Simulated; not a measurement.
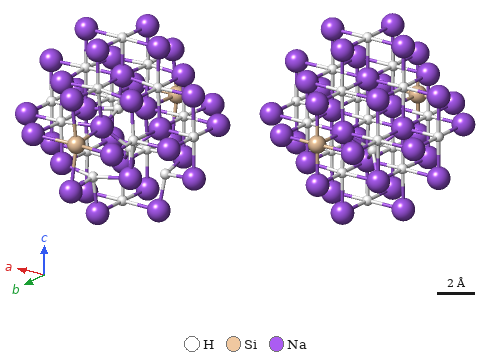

Two geometries of a defect cell of composition H32SiNa32 (cell charge −1), drawn at one scale. One is the start of a relaxation, the other its converged end. The picture is a ball-and-stick view of the atoms within 5.8 Å of the atom that moves most (axes of the cell of the calculation (origin shifted)), seen from a free direction.

Method: DFT, PBEsol, PAW, plane waves. Settings: plane-wave cutoff 420 eV; k-point mesh 1 × 1 × 1; mesh shifted by (0.25, 0.25, 0.25); collinear spin; atoms relaxed in a fixed cell; force threshold 0.03 eV/Å; at most 80 steps.

Q: Which of the two is the end point?

A: The left one is the relaxed one. After 7 geometry steps the energy has fallen by 2.289 eV per cell of the calculation. Largest force component: 2.1 eV/Å at the start, 0.025 eV/Å at the end. An H atom moves most: 0.72 Å along [2 −1 2]. By element the largest moves are H 0.72 Å, Na 0.58 Å, Si 0.31 Å. The cell stays as it was. Some distances before and after: H–Na 2.337 → 3.030 Å, H–Na 2.439 → 3.028 Å, Na–Si 2.377 → 2.850 Å, H–Na 2.376 → 2.825 Å. Among the angles between lasting bonds that change: Na–H–Na 178.5° → 147.0°, Na–H–Na 89.0° → 111.7°, H–Na–H 88.8° → 106.2°. The program noted that the starting moments weren't kept.

Limits of the set-up: the cell is charged, on a uniform background, and energies carry no finite-size correction.

Run time: the PBEsol relaxation behind this (65 atoms in its input) took 7.8 s of wall time on one NVIDIA GB200 GPU, with 8 threads of Arm Neoverse V2. Command: `dft run in.yaml --threads 8 --pin off --max-ram 118750MiB --runs-dir r --events-out ev --progress --plain --backend cuda --devices 0, --max-vram 170GiB`. The host was shared with other jobs. The program was a development build.
